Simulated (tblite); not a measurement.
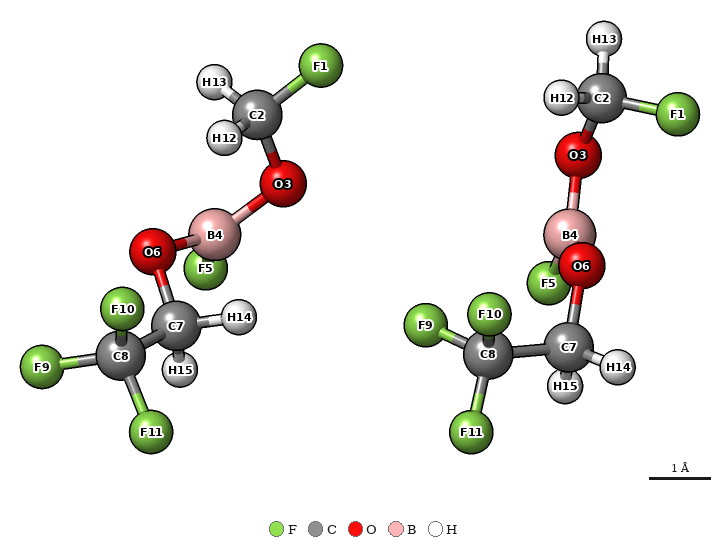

Two geometries of C₃H₄BF₅O₂, drawn at one scale. One is the start of a relaxation, the other its converged end. A ball-and-stick model, seen from a free direction.

Method: tblite, GFN2-xTB geometry optimisation, gas phase. 

**Which of the two is the end point?**

The right one is the relaxed one. The largest move after the best rigid fit is that of O3, 1.28 Å. Largest moves by element: O 1.28 Å, H 0.96 Å, F 0.86 Å, C 0.62 Å, B 0.22 Å. Near-neighbour distances that change, for instance: B4–F5 1.474 → 1.331 Å, B4–O6 1.469 → 1.349 Å, O3–B4 1.437 → 1.346 Å, C8–F11 1.402 → 1.339 Å. Among the angles between lasting bonds that change: B4–O6–C7 104.9° → 123.7°, C2–O3–B4 109.7° → 123.4°, F1–C2–H12 113.6° → 106.6°. Among other motions, groups turn about C2–O3 by about 115°, B4–O6 by about 90°, O6–C7 by about 75°. After 99 geometry steps the energy has fallen by 214.2 kJ/mol.

The GFN2-xTB geometry optimisation behind this (15 atoms in its input) took 1.1 s of wall time on 2 threads of Intel Xeon Platinum 8259CL, with a peak memory of 0.18 GiB. The host was shared, so the time is rough.
